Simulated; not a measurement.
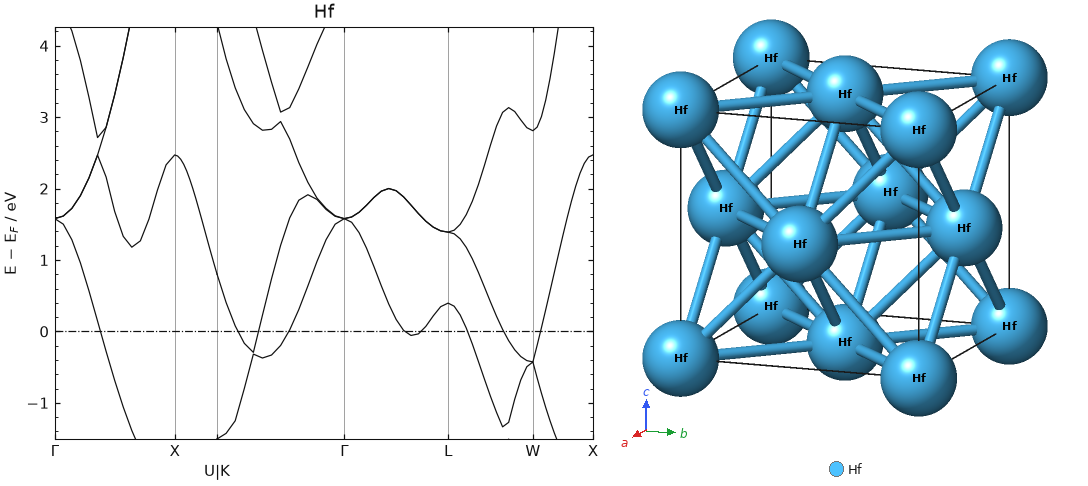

Band structure, beside the structure. Energies are counted from the Fermi level.

System: Hf, space group Fm-3m, 1 atom in the cell, fcc type.

```cif
data_structure
_symmetry_space_group_name_H-M 'P 1'
_symmetry_Int_Tables_number 1
_cell_length_a 3.1663
_cell_length_b 3.1663
_cell_length_c 3.1663
_cell_angle_alpha 60.000
_cell_angle_beta 60.000
_cell_angle_gamma 60.000
_cell_volume 22.45
loop_
_atom_site_label
_atom_site_type_symbol
_atom_site_fract_x
_atom_site_fract_y
_atom_site_fract_z
_atom_site_occupancy
Hf1 Hf 0.00000 0.00000 0.00000 1
```

DFT r2SCAN, scalar-relativistic, plane waves, PAW, no spin polarisation, 16×16×16 k mesh, 600 eV cutoff, Gaussian smearing of 0.05 eV.

> Metal, semiconductor or insulator?

A metal: 2 bands cross the Fermi level along this path.

Spin-orbit coupling is left out, which matters for Hf.

Run time: the r2SCAN single point behind this took 24 s on 2 threads (processor not recorded). The program was a development build.
